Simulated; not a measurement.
# Infrared and Raman lines of CsH

CsH (space group F4̄3m, No. 216); a = 6.685 Å. The modes were computed with LDA by linear response, at the computed lattice constants. Each line is drawn with a width of 10 cm⁻¹, chosen for the plot; the lines are those of transverse modes, and the longitudinal ones of polar modes lie higher.

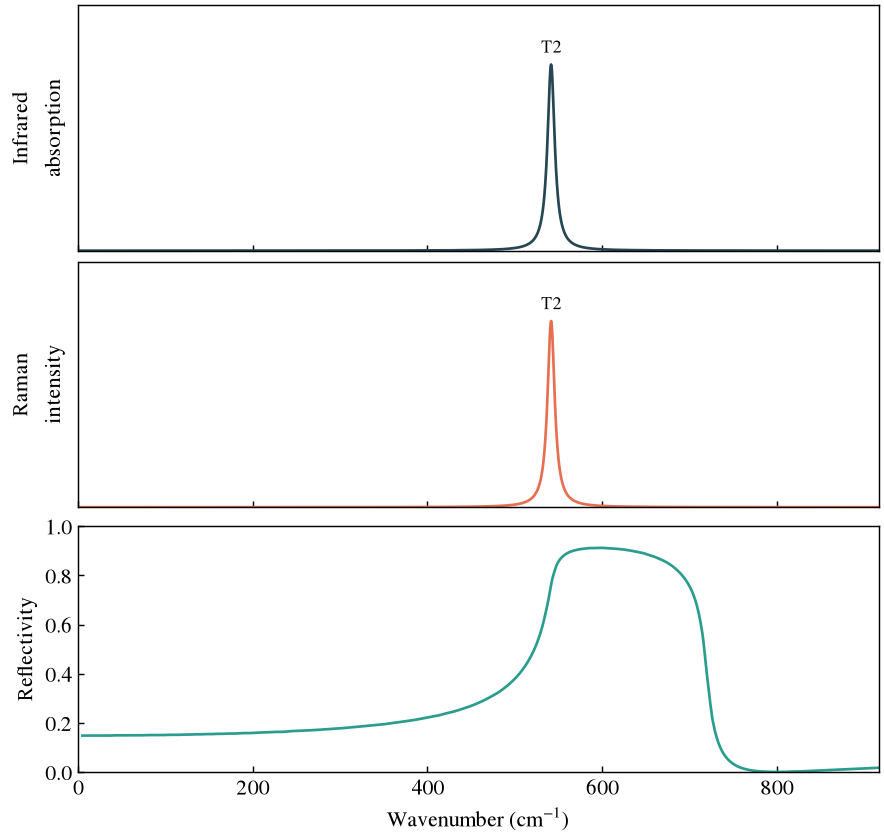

With two atoms in the primitive cell there are 3 optical modes. The two transverse ones lie at 541.5 cm⁻¹; the longitudinal one is lifted by its electric field. The crystal lacks a centre of inversion, which lets a mode appear in both spectra: 542 cm⁻¹. The vibrations raise the dielectric constant from 2.87 (electrons alone) to 5.07. By the Lyddane–Sachs–Teller relation the longitudinal partner of the single infrared mode then lies at 719 cm⁻¹. More than 80 % of the light is reflected from about 545 to 690 cm⁻¹: the reststrahlen band. The reflectivity treats each mode as an oscillator whose damping is assumed to be 2 % of its frequency.

This is a hypothetical crystal: its structure was drawn up for calculations, not measured.

The run (DFPT phonons and Raman tensors, LDA, CsH, 2 atoms, k-mesh 6×6×6, cutoff 843.6 eV) took 53 s on 4 threads of Arm Neoverse V2, shared host.
